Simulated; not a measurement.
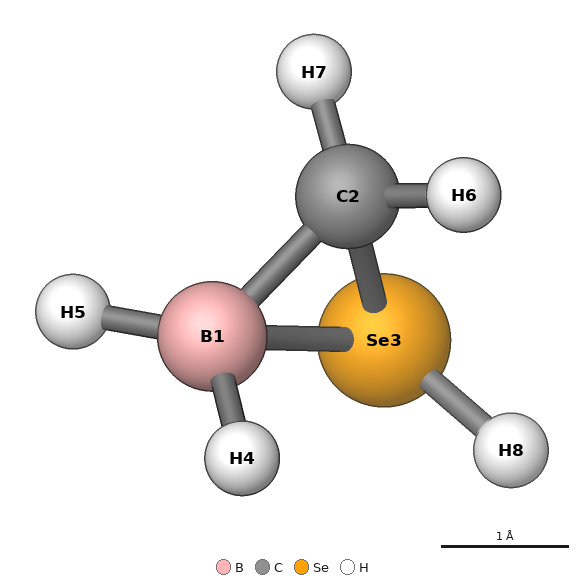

Numbered structure. The geometry was computed by an optimisation with PBE0-D4/def2-TZVP. No frequency run is at hand to confirm it as a minimum.

**How are the neighbours of atom 3 arranged?**

Se3 has 3 neighbours (B1 at 2.24, C2 at 2.00, H8 at 1.47 Å); the arrangement is trigonal pyramidal.

Run time: the PBE0-D4/def2-TZVP run behind this (8 atoms in its input) took 17 s of wall time on 2 threads of Arm Neoverse V2. The host was shared with other jobs. The program was a development build.
